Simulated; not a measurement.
# Bands of 2H-ZrCl₂ bilayer, 2H (AA') along high-symmetry lines in an electric field

2H-ZrCl₂ bilayer, 2H (AA'), a = 3.375 Å in the plane. Calculated with the PBE functional (a plane-wave cutoff of 420 eV and 18 × 18 × 1 k-points). The field stands at right angles to the layer. Each panel has its zero at its own valence-band top.

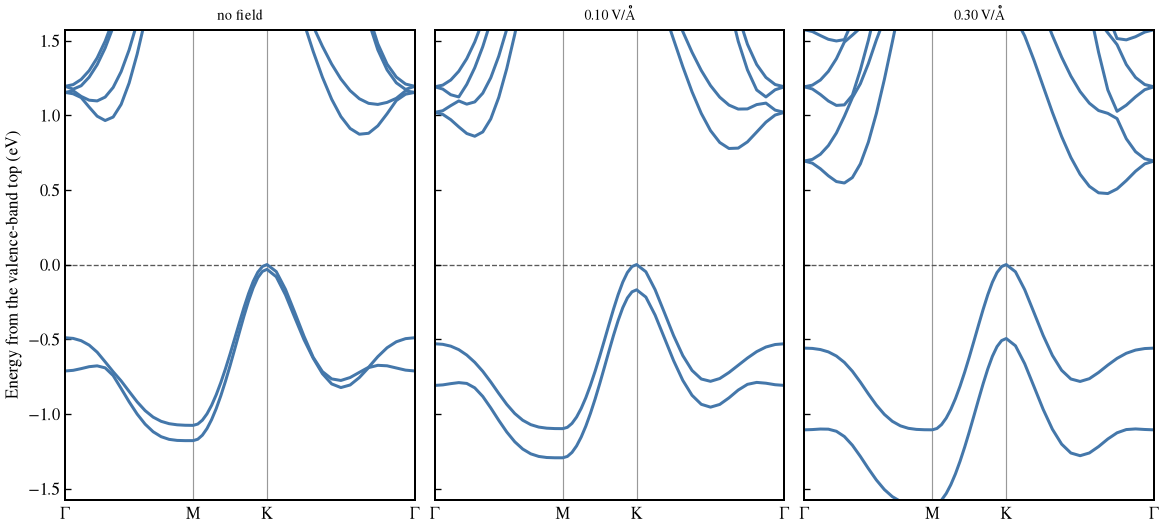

```
   field  gap on the path (eV)  smallest vertical gap (eV)  valence top                               conduction bottom
no field                  0.87                        1.55            K  between Γ and K (about 37 % of the way from Γ)
0.10 V/Å                  0.78                        1.45            K  between Γ and K (about 37 % of the way from Γ)
0.30 V/Å                  0.48                        1.13            K  between Γ and K (about 31 % of the way from Γ)
```

The gap on this path is largest with no field, 0.87 eV, and smallest with 0.30 V/Å, 0.48 eV. PBE as a rule gives too small a gap, so the measured one is probably larger.

Measured cost of the runs behind these results (PBE-D3(BJ), ZrCl2, 6 atoms, k-mesh 18×18×1, cutoff 420 eV), all on 2 threads of Arm Neoverse N1, shared host:

| run | runs | wall time |
| --- | --- | --- |
| SCF, bands and DOS | 1 | 48 s |
| SCF and bands | 2 | 49 to 52 s each |
